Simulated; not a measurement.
# Honeycomb GaN monolayer in a perpendicular field

What dipole does a perpendicular field induce in the honeycomb GaN monolayer, and does the gap follow? A positive field points along +c.

Program: an electronic-structure code. Level of theory: plane-wave DFT, PBE-D3(BJ), built-in PAW (set soft_1); PAW set soft_1. Results are calculated unless marked as measured.

### 1. The structure

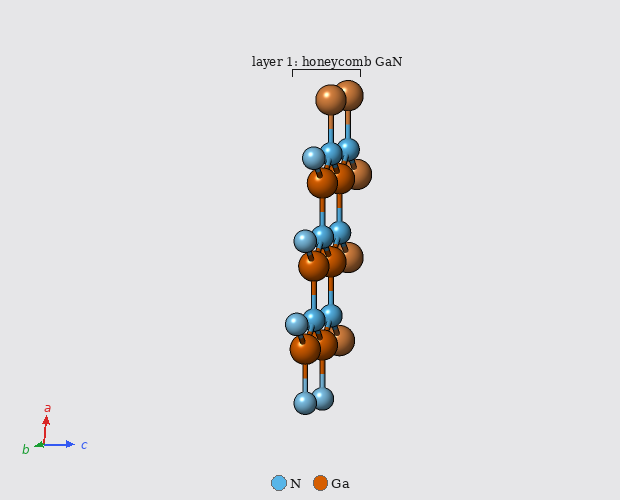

The cell as given, from the side, with the c axis across the page (nitrogen blue, gallium orange). 3×2×1 cells are drawn. Some periodic images of atoms are drawn too.

The cell holds 2 atoms: 1 N and 1 Ga. Cell: a = 3.210 Å, b = 3.210 Å, c = 31.000 Å, α = 90.0°, β = 90.0°, γ = 120.0°. Vacuum lies along c.

### 2. Relaxing the slab

The starting cell is a guess, so the in-plane lattice and the atoms are relaxed first, with the slab cut off from its images along the normal.

Contents of input.yaml:

```yaml
crystal:
  lattice:
    - [3.21, 0.0, 0.0]
    - [-1.605, 2.7799415461, 0.0]
    - [0.0, 0.0, 31.0]
  atoms:
    - { symbol: "N", position: [0.6666666667, 0.3333333333, 0.5] }
    - { symbol: Ga, position: [0.3333333333, 0.6666666667, 0.5] }
  periodic: [true, true, false]
kpoints:
  mp_grid: { grid: [12, 12, 1] }
hamiltonian:
  xc: pbe
  dispersion: d3bj
  pseudopotentials: { kind: paw, paw: { folder: soft_1 } }
scf:
  occupations: { method: fermi_dirac, width: 0.05 }
  convergence: { dr2_threshold: 1.0e-09 }
relax:
  f_tol: 0.004
  max_steps: 90
  cell: {}
output:
  write_potential: true
  write_density: true
  volumetric_format: npy
```

Command:

```bash
dft run input.yaml --threads 2 --pin off --max-ram 3072MiB --backend cpu --events-out ev --progress --plain --runs-dir out
```

Numbers of over 12 decimals in the logs are rounded to 6 here.

What it wrote:

```text
Warning: relax.cell: scf.convergence.dr2_threshold = 1e-9 eV is looser than the 2e-10 eV advised for a relaxation that steers and ends on the stress (1e-10 eV for each atom of the cell: 2). What an SCF threshold leaves in a stress goes as its square root, and in the free energy as the threshold itself, and one threshold admits the most on a small cell: [figures from the program's tests cut] Set scf.convergence.dr2_threshold to 2e-10 eV or tighter. The threshold is an SCF's pass mark: one that does not reach it within its budget of iterations ends unconverged, or closes short of it on a stop that the run arms, and scf.convergence.dr2_threshold's page says what that costs each kind of run
Engine: dft, x86_64-unknown-linux-gnu
Pseudopotentials: kind: paw
Pseudopotential: N, paw, valence charge 5, recommended cutoff 420 eV (normal), soft_1/N.paw
Pseudopotential: Ga, paw, valence charge 13, recommended cutoff 420 eV (normal), soft_1/Ga.paw
Functional definition: PBE
  parameter kappa = 0.804
  parameter beta = 0.066725
  exchange = pbe_x(kappa = kappa, mu = beta*pi^2/3)
  correlation = pbe_c(beta = beta)
Crystal: 2 atoms, lattice volume = 276.632 Å³
Basis set: ecut = 420 eV, 5479 PW (Γ), exchange–correlation on 48×48×432 points (8 copies of the dense FFT grid, shifted against one another)
Bands: 13, of which v1, the nominal top of the filled ones, is band 9 counted from 1 (8 counted from 0)
Symmetry: 12 space group operations
Space group: P-6m2 (ITA 187), of the structure as read, at distance tolerance 6.5e-5 Å
k-points: 19 of 144 (time reversal used)
Non-local potential: N, projectors of the file, l = 0: 2, l = 1: 2, l = 2: 1
Non-local potential: Ga, projectors of the file, l = 0: 2, l = 1: 2, l = 2: 3, l = 3: 1
PAW form: soft (Blöchl's): semilocal exchange-correlation on the pseudo side does not see the compensation charge
PAW one-centre angular grid: N, 110 points (default); XC on 64 Gauss nodes
PAW one-centre angular grid: Ga, 590 points (default); XC on 64 Gauss nodes
Initial density: superposition of atomic densities (neutral atoms: chi_scale 0, normalization atom)
Initial wavefunctions: pseudopotential atomic-orbital guess
Functional: x = pbe(κ = 0.804, μ = 0.219515), c = pbe(β = 0.066725)
SCF iter   1: F=—  HF=-4170.206718 eV  |F-HF|=—  |Δ(HF+E_count)|=         —  Δρ=5.33e-2  dr2=1.02e1  ethr=3.10e-3  ⟨swp⟩=8.6  Hψ=1988  notcnv=0
preconditioner: auto → none  [insulator: Δε(μ)=4.323 eV  Ē_g=16.943 eV  σ=0.050 eV  W_gap=1.00  n_scr=16 (ndim 8)  ℏωp=9.5 eV  f_vac=0.829  D(μ)=0.00/eV (n_scr^D=0)  ε∞_Penn≈1.3]
SCF iter   2: F=—  HF=-4168.420877 eV  |F-HF|=—  |Δ(HF+E_count)|=    1.79e0  Δρ=4.09e-2  dr2=4.05e0  ethr=3.10e-3  ⟨swp⟩=4.2  Hψ=848  notcnv=0
SCF iter   3: F=—  HF=-4167.403792 eV  |F-HF|=—  |Δ(HF+E_count)|=    1.02e0  Δρ=8.39e-3  dr2=1.15e-1  ethr=3.10e-3  ⟨swp⟩=3.3  Hψ=726  notcnv=0
SCF iter   4: F=—  HF=-4167.404945 eV  |F-HF|=—  |Δ(HF+E_count)|=   1.15e-3  Δρ=3.36e-3  dr2=2.76e-2  ethr=6.42e-4  ⟨swp⟩=4.9  Hψ=655  notcnv=0
SCF iter   5: F=—  HF=-4167.390173 eV  |F-HF|=—  |Δ(HF+E_count)|=   1.48e-2  Δρ=1.15e-3  dr2=5.00e-3  ethr=1.53e-4  ⟨swp⟩=2.9  Hψ=643  notcnv=0
SCF iter   6: F=—  HF=-4167.388842 eV  |F-HF|=—  |Δ(HF+E_count)|=   1.33e-3  Δρ=5.74e-4  dr2=1.03e-3  ethr=2.78e-5  ⟨swp⟩=1.9  Hψ=319  notcnv=0
SCF iter   7: F=—  HF=-4167.388557 eV  |F-HF|=—  |Δ(HF+E_count)|=   2.85e-4  Δρ=1.00e-4  dr2=2.78e-5  ethr=5.74e-6  ⟨swp⟩=3.1  Hψ=445  notcnv=0
SCF iter   8: F=—  HF=-4167.388535 eV  |F-HF|=—  |Δ(HF+E_count)|=   2.22e-5  Δρ=1.12e-5  dr2=2.39e-7  ethr=1.54e-7  ⟨swp⟩=3.1  Hψ=499  notcnv=0
SCF iter   9: F=—  HF=-4167.388536 eV  |F-HF|=—  |Δ(HF+E_count)|=   1.49e-6  Δρ=3.37e-6  dr2=3.03e-8  ethr=1.33e-9  ⟨swp⟩=3.0  Hψ=510  notcnv=0
SCF iter  10: F=-4167.388536 eV  HF=-4167.388536 eV  |F-HF|=1.15e-10  |Δ(HF+E_count)|=   6.17e-9  Δρ=3.60e-7  dr2=3.25e-10  ethr=5.56e-12  ⟨swp⟩=9.2  Hψ=1908  notcnv=0
SCF 1 converged in 10 iterations: F = -4167.388536 eV  dr2 = 3.25e-10
  greatest PAW one-centre occupation: 0.996 electrons in one spin orbital (limit 2), on the Ga atom at site 1 (counted from 0), in its partial waves of l = 2
relax step   1: F+E_penalty+E_count = -4167.38853644 eV  Δ(F+E_penalty+E_count) = +0.000e0 eV  max|allowed force component| = 7.864e-17 eV/Å  Δτ_max = 0.0000 Å  P = -0.209 N/m  Ω = 276.632 Å³  fix = [c, alpha, beta]  reactions: c -0.000 N/m  (10 SCF iters, accepted)
Crystal: 2 atoms, lattice volume = 276.351 Å³
Initial density: handed on by an earlier stage of this run
Initial wavefunctions: those handed on with the density
iter 1 solved again at ethr=1.92e-7 eV; its pass at ethr=3.10e-3 eV (dr2=3.46e-5 eV) is discarded
SCF iter   1: F=—  HF=-4167.388692 eV  |F-HF|=—  |Δ(HF+E_count)|=         —  Δρ=1.01e-4  dr2=3.62e-5  ethr=1.92e-7  ⟨swp⟩=2.6  Hψ=1555  notcnv=0
preconditioner: auto → none  [insulator: Δε(μ)=2.180 eV  Ē_g=16.033 eV  σ=0.050 eV  W_gap=1.00  n_scr=16 (ndim 8)  ℏωp=9.5 eV  f_vac=0.855  D(μ)=0.00/eV (n_scr^D=0)  ε∞_Penn≈1.3]
SCF iter   2: F=—  HF=-4167.388673 eV  |F-HF|=—  |Δ(HF+E_count)|=   1.90e-5  Δρ=7.89e-5  dr2=1.61e-5  ethr=1.92e-7  ⟨swp⟩=2.0  Hψ=425  notcnv=0
SCF iter   3: F=—  HF=-4167.388669 eV  |F-HF|=—  |Δ(HF+E_count)|=   3.94e-6  Δρ=1.29e-5  dr2=2.33e-7  ethr=8.94e-8  ⟨swp⟩=2.5  Hψ=375  notcnv=0
SCF iter   4: F=—  HF=-4167.388667 eV  |F-HF|=—  |Δ(HF+E_count)|=   2.34e-6  Δρ=3.91e-6  dr2=2.55e-8  ethr=1.29e-9  ⟨swp⟩=2.8  Hψ=496  notcnv=0
SCF iter   5: F=—  HF=-4167.388667 eV  |F-HF|=—  |Δ(HF+E_count)|=   6.00e-9  Δρ=7.89e-7  dr2=1.02e-9  ethr=5.56e-12  ⟨swp⟩=8.5  Hψ=1914  notcnv=0
SCF iter   6: F=-4167.388667 eV  HF=-4167.388667 eV  |F-HF|=2.04e-10  |Δ(HF+E_count)|=  7.24e-10  Δρ=2.84e-7  dr2=2.25e-10  ethr=5.56e-12  ⟨swp⟩=8.1  Hψ=1358  notcnv=0
SCF 2 converged in 6 iterations: F = -4167.388667 eV  dr2 = 2.25e-10
relax step   2: F+E_penalty+E_count = -4167.38866677 eV  Δ(F+E_penalty+E_count) = -1.303e-4 eV  max|allowed force component| = 6.939e-17 eV/Å  Δτ_max = 0.0000 Å  P = -0.108 N/m  Ω = 276.351 Å³  energy of the carried Pulay correction = +4.073e-5 eV  fix = [c, alpha, beta]  reactions: c -0.000 N/m  (6 SCF iters, accepted)
Crystal: 2 atoms, lattice volume = 276.050 Å³
iter 1 solved again at ethr=2.21e-7 eV; its pass at ethr=3.10e-3 eV (dr2=3.98e-5 eV) is discarded
SCF iter   1: F=—  HF=-4167.388764 eV  |F-HF|=—  |Δ(HF+E_count)|=         —  Δρ=1.08e-4  dr2=4.17e-5  ethr=2.21e-7  ⟨swp⟩=2.6  Hψ=1519  notcnv=0
preconditioner: auto → none  [insulator: Δε(μ)=2.189 eV  Ē_g=16.037 eV  σ=0.050 eV  W_gap=1.00  n_scr=16 (ndim 8)  ℏωp=9.5 eV  f_vac=0.855  D(μ)=0.00/eV (n_scr^D=0)  ε∞_Penn≈1.3]
SCF iter   2: F=—  HF=-4167.388746 eV  |F-HF|=—  |Δ(HF+E_count)|=   1.87e-5  Δρ=8.47e-5  dr2=1.85e-5  ethr=2.21e-7  ⟨swp⟩=2.1  Hψ=423  notcnv=0
SCF iter   3: F=—  HF=-4167.388742 eV  |F-HF|=—  |Δ(HF+E_count)|=   4.20e-6  Δρ=1.40e-5  dr2=2.66e-7  ethr=1.03e-7  ⟨swp⟩=2.8  Hψ=359  notcnv=0
SCF iter   4: F=—  HF=-4167.388743 eV  |F-HF|=—  |Δ(HF+E_count)|=   1.61e-6  Δρ=4.00e-6  dr2=2.72e-8  ethr=1.48e-9  ⟨swp⟩=2.9  Hψ=509  notcnv=0
SCF iter   5: F=—  HF=-4167.388743 eV  |F-HF|=—  |Δ(HF+E_count)|=   7.04e-9  Δρ=7.84e-7  dr2=1.01e-9  ethr=5.56e-12  ⟨swp⟩=9.1  Hψ=2010  notcnv=0
SCF iter   6: F=-4167.388743 eV  HF=-4167.388743 eV  |F-HF|=1.69e-10  |Δ(HF+E_count)|=  8.83e-10  Δρ=2.55e-7  dr2=1.85e-10  ethr=5.56e-12  ⟨swp⟩=8.2  Hψ=1381  notcnv=0
SCF 3 converged in 6 iterations: F = -4167.388743 eV  dr2 = 1.85e-10
relax step   3: F+E_penalty+E_count = -4167.38874311 eV  Δ(F+E_penalty+E_count) = -7.633e-5 eV  max|allowed force component| = 1.110e-16 eV/Å  Δτ_max = 0.0000 Å  P = +0.001 N/m  Ω = 276.050 Å³  energy of the carried Pulay correction = +8.444e-5 eV  fix = [c, alpha, beta]  reactions: c +0.000 N/m  (6 SCF iters, accepted)
Initial wavefunctions: pseudopotential atomic-orbital guess (no wavefunctions were taken with the density)
iter 1 solved again at ethr=3.73e-8 eV; its pass at ethr=3.10e-3 eV (dr2=6.71e-6 eV) is discarded
SCF iter   1: F=—  HF=-4167.388665 eV  |F-HF|=—  |Δ(HF+E_count)|=         —  Δρ=2.69e-6  dr2=2.70e-9  ethr=3.73e-8  ⟨swp⟩=5.6  Hψ=2964  notcnv=0
preconditioner: auto → none  [insulator: Δε(μ)=2.186 eV  Ē_g=16.032 eV  σ=0.050 eV  W_gap=1.00  n_scr=16 (ndim 8)  ℏωp=9.5 eV  f_vac=0.855  D(μ)=0.00/eV (n_scr^D=0)  ε∞_Penn≈1.3]
SCF iter   2: F=—  HF=-4167.388651 eV  |F-HF|=—  |Δ(HF+E_count)|=   1.40e-5  Δρ=1.73e-6  dr2=2.29e-9  ethr=1.50e-11  ⟨swp⟩=3.8  Hψ=637  notcnv=0
SCF iter   3: F=-4167.388651 eV  HF=-4167.388651 eV  |F-HF|=3.37e-11  |Δ(HF+E_count)|=   2.15e-9  Δρ=5.94e-7  dr2=2.66e-10  ethr=5.56e-12  ⟨swp⟩=12.1  Hψ=2113  notcnv=0
SCF 4 converged in 3 iterations: F = -4167.388651 eV  dr2 = 2.66e-10
relax step   4: F+E_penalty+E_count = -4167.38865068 eV  Δ(F+E_penalty+E_count) = +9.243e-5 eV  max|allowed force component| = 1.018e-16 eV/Å  Δτ_max = 0.0000 Å  P = -0.001 N/m  Ω = 276.050 Å³  fix = [c, alpha, beta]  reactions: c -0.000 N/m  stress off target by 1.24e-3 N/m on what of the cell is left free  SCF on the basis re-selected at this cell (its energy is not comparable with the rows above)  (3 SCF iters)
basis re-selected at this cell: Δ(F+E_penalty+E_count) = +9.243e-5 eV, ΔP = -0.002 N/m vs the last step (what re-selecting the basis moved, of the pressure what is left beyond the Pulay correction that the steps carried, after the strain that the cell walked since its last selection, with what the two solves' SCF thresholds leave and, on support functions, any second-order correction that the steps lacked; it is no m [...]
WARN: The output density's exchange-correlation potential varies sharply where the density is thin. Do not read a vacuum level from v_tot or v_xc, or from such a field of the output density. On a cell that repeats whose density bears no net charge and no dipole along the vacuum's axis use v_es (v_loc + v_h of the components); under efield.dipole_correction with no amplitude use v_es + v_field, which holds any externa [...]
SCF converged after 3 iterations
Free energy (F): -4167.388651 eV
Harris-Foulkes:  -4167.388651 eV  (|F-HF|=3.37e-11)
Internal energy: -4167.388651 eV  (E = F + TS)
E sigma→0 (E₀):  -4167.388651 eV
Fermi energy:    -4.167792 eV
--- Per-component energies (eV) ---
  E_band       = -269.235522
  E_kinetic    = 238.436182
  E_local      = -25263.396445  (includes V_loc(G=0)·N_el)
  E_nonlocal   = -55.980954
  E_hartree    = 12686.540240
  E_xc         = -121.274268
  E_vxc        = -129.315261  (∫ρ·V_xc dr)
  E_paw        = -2122.308764  (= ΣΔE_a)
  E_vpaw       = -432.060376  (= ΣTr[D̂ρ^β])
  E_aug_tail   = 0.000666  (compensation charges beyond the density's cutoff)
  E_ewald      = 10470.771683
  E_disp       = -0.176990  (pairwise vdW)
  E_smearing   = -0.000000  (= −TS)
  E_closure    = -0.000000  (closes the sum)
  Σ components = -4167.388651   (vs F -4167.388651, Δ=0.00e0)
--- Forces (eV/Å), atoms counted from 1 ---
  atom   1  N      0.00000000    -0.00000000     0.00000000
  atom   2  Ga     0.00000000    -0.00000000     0.00000000
  max |Σ_I F_I| component: 3.15e-16 eV/Å
--- 2D stress c σ (N/m, compression-positive) ---
       -0.001235       0.000000       0.000000
        0.000000      -0.001235       0.000000
        0.000000       0.000000      -0.000000
  P = ½ c Tr σ = -0.0012 N/m
--- Band table (eV; the first three rows and the last of 19) ---
  k-point 0: bands = [... 5 lower, -17.7457, -7.8760, -5.5787, -5.5787, -3.1065, -0.5281 (-0.5283°), -0.1589, 0.2812]
  k-point 1: bands = [... 5 lower, -17.7085, -7.7659, -6.2032, -5.7212, -2.6506, -0.4318 (-0.4319°), 0.0116, 0.4070]
  k-point 2: bands = [... 5 lower, -17.5913, -7.4472, -7.4429, -6.0887, -1.8649, -0.1805 (-0.1805°), 0.4781, 0.7789]
  k-point 18: bands = [... 5 lower, -16.2077, -10.8454, -9.5483, -5.2926, -0.2083, 2.1289, 3.5934, 4.0735]
  ° read free of the cell's end (the report's vacuum.weakly_bound_levels)
--- Relaxed structure (3 steps of the walk, 3 accepted, 1 SCFs on fresh bases) ---
  F+E_penalty+E_count = -4167.38865068 eV   max|allowed force component| = 1.018e-16 eV/Å   (the final SCF, on the basis selected at the relaxed cell)
  cell:  # Å, volume = 276.0496 Å³
    - [3.206620, -1.876520782024626e-19, 0]
    - [-1.603310, 2.777014, 0]
    - [0, 0, 31.0]
  atoms:
    - { symbol: N, position: [0.666667, 0.333333, 0.5] }
    - { symbol: Ga, position: [0.333333, 0.666667, 0.5] }
```

Elapsed: 12 s, on 2 threads of Intel Xeon Platinum 8488C (Sapphire Rapids), shared host; peak memory 0.54 GiB; 20 s of CPU time.

The steps of the relaxation:

| step | energy less that of the first step (eV) | largest force component (eV/Å) | volume (Å³) |
| --- | --- | --- | --- |
| 1 | 0.0000 | 0.0000 | 276.63 |
| 2 | -0.0001 | 0.0000 | 276.35 |
| 3 | -0.0002 | 0.0000 | 276.05 |
| 4* | -0.0001 | 0.0000 | 276.05 |

Relaxation steps marked * repeat the geometry before them on a plane-wave basis chosen anew for their cell, so energy and pressure can jump there.

Forces are held to the 12 operations that the run works with; a distortion that breaks them can't arise in this run.

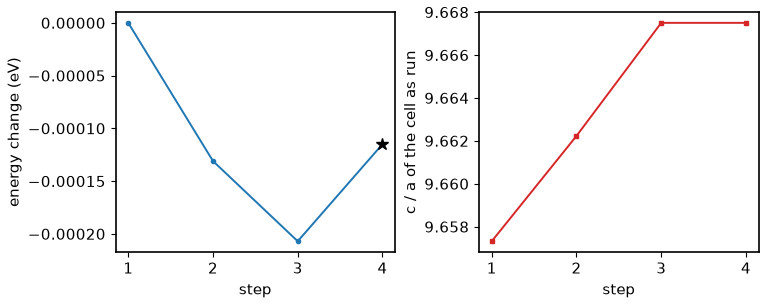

Energy and cell shape along the relaxation. Stars mark steps on a basis chosen anew.

| cell as run | before | after | change |
| --- | --- | --- | --- |
| a (Å) | 3.210 | 3.207 | -0.1 % |
| b (Å) | 3.210 | 3.207 | -0.1 % |

The relaxed structure:

```xyz
2
Lattice="3.2066 0.0000 0.0000 -1.6033 2.7770 0.0000 0.0000 0.0000 31.0000" Properties=species:S:1:pos:R:3
N     1.6033    0.9257   15.5000
Ga    0.0000    1.8513   15.5000
```

This step gave:

* gap on the k-mesh: 2.186 eV

The lattice constant a goes from 3.210 to 3.207 Å.

(Part 1 of 2 ends here.)

[Logs are printed without paths, hosts, clocks, repeated set-up lines and the standing remarks that a program may print on its own settings, such as how far it seeks lower states.]

[Hosts, paths, dates, database ids (printed as entryN), source tags and the programs' standing remarks are cut or masked in the printed files.]

[Maps of the electrostatic potential energy from the program leave out the sawtooth potential of an applied field or a dipole correction, so their vacuum need not be flat; planar profiles and work functions include it.]
